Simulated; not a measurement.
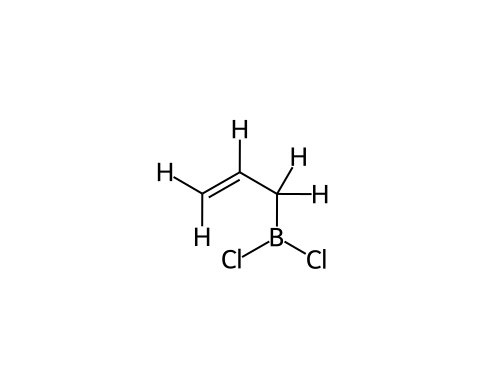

2D structure.

Question: Give its SMILES.

Answer: C=CCB(Cl)Cl

Question: Give the formula, hydrogens included.

Answer: C3H5BCl2.

Question: An optimisation with PBE0-D4/def2-TZVP gave a structure of which point group?

Answer: C1. Other conformers may differ.

The parts below concern this one geometry. Atoms keep their numbers from picture to picture. Computed geometry: PBE0-D4/def2-TZVP optimisation.

### Geometry

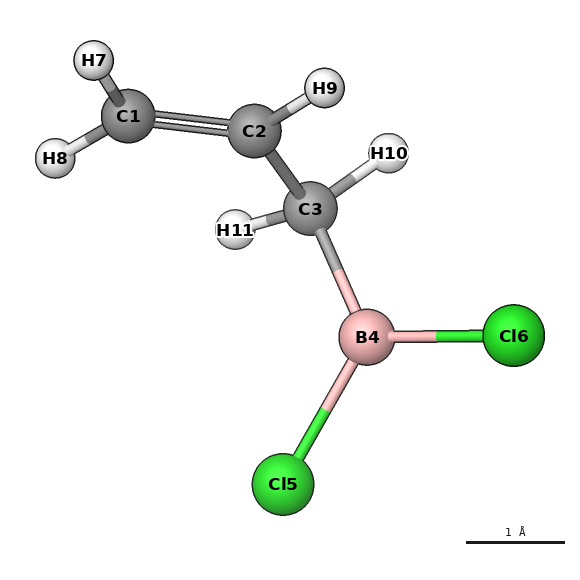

Atoms carry their numbers in the input.

Question: Describe the coordination of atom 3.

Answer: C3 has 4 neighbours (C2 at 1.50, B4 at 1.56, H10 at 1.10, H11 at 1.09 Å); the arrangement is tetrahedral.

Question: What is the geometry at B4?

Answer: B4 has 3 neighbours (C3 at 1.56, Cl5 at 1.75, Cl6 at 1.75 Å); the arrangement is trigonal planar.

Question: How are the neighbours of atom 2 arranged?

Answer: C2 has 3 neighbours (C1 at 1.33, C3 at 1.50, H9 at 1.09 Å); the arrangement is trigonal planar.

Question: How are the neighbours of atom 1 arranged?

Answer: C1 has 3 neighbours (C2 at 1.33, H7 at 1.08, H8 at 1.09 Å); the arrangement is trigonal planar.

Question: What is the dihedral angle C2–C3–B4–Cl6?

Answer: 75° in size, that is gauche.

### Levels of theory compared

Program: an electronic-structure code.

Tabulate HOMO–LUMO gap (eV) at these levels: B3LYP-D4/def2-TZVPP; B97M-V/def2-TZVPP; BHLYP-D4/def2-TZVPP; HSE06 (plane-wave form)-D4/def2-TZVPP; PBE0-D4/def2-QZVPP; PBE0-D4/def2-TZVPP; r2SCAN0-D4/def2-TZVPP; revPBE-D4/def2-TZVPP; ωB97M-V/def2-TZVPP.

```tsv
level	HOMO–LUMO gap (eV)
B3LYP-D4/def2-TZVPP	5.77
B97M-V/def2-TZVPP	4.70
BHLYP-D4/def2-TZVPP	8.28
HSE06 (plane-wave form)-D4/def2-TZVPP	5.38
PBE0-D4/def2-QZVPP	6.12
PBE0-D4/def2-TZVPP	6.16
r2SCAN0-D4/def2-TZVPP	6.48
revPBE-D4/def2-TZVPP	4.12
ωB97M-V/def2-TZVPP	10.48
```

### Vibrations

Harmonic vibrations computed with RKS PBE0-D4/def2-TZVP at a stationary point of the same level.

Question: How many vibrational modes are there, and where do they lie?

Answer: 27 modes: 30, 67, 172, 272, 283, 411, 500, 535, 690, 802, 932, 950, 962, 1036, 1081, 1100, 1206, 1250, 1325, 1436, 1454, 1713, 3054, 3124, 3153, 3167, 3245 cm⁻¹.

### Charges

The questions are on Mulliken charges. Method: RKS r2SCAN-D4/def2-TZVPP.

Question: Which atom carries the highest charge (most positive or least negative)?

Answer: B4 (0.23 e).

Question: And the lowest?

Answer: C1 (−0.19 e).

Give the Mulliken charges atom by atom.

```
atom  value (e)
  C1      −0.19
  C2      −0.12
  C3      −0.05
  B4       0.23
 Cl5      −0.11
 Cl6      −0.12
  H7       0.08
  H8       0.07
  H9       0.09
 H10       0.07
 H11       0.06
```

Mulliken values depend strongly on the basis set and can even reverse the polarity of a bond.

Timing: 11 of the runs behind this (inputs of 11 atoms) needed 2.4 s to 3.2 min of wall time each (median 6.5 s), on 4 threads of Arm Neoverse V2. Of these: revPBE-D4/def2-TZVPP single point, 2.4 s; PBE0-D4/def2-TZVPP single point, 3.7 s; B3LYP-D4/def2-TZVPP single point, 6 s; PBE0-D4/def2-QZVPP single point, 10 s; wB97M-V/def2-TZVPP single point, 12 s; PBE0-D4/def2-TZVP vibrational analysis, 3.2 min. Launch command: `dft run in.yaml --threads 4 --pin off --events-out ev --progress --plain --max-ram 10444MiB`. This isn't a like-for-like benchmark. The hosts were shared with other jobs. The program was a development build.
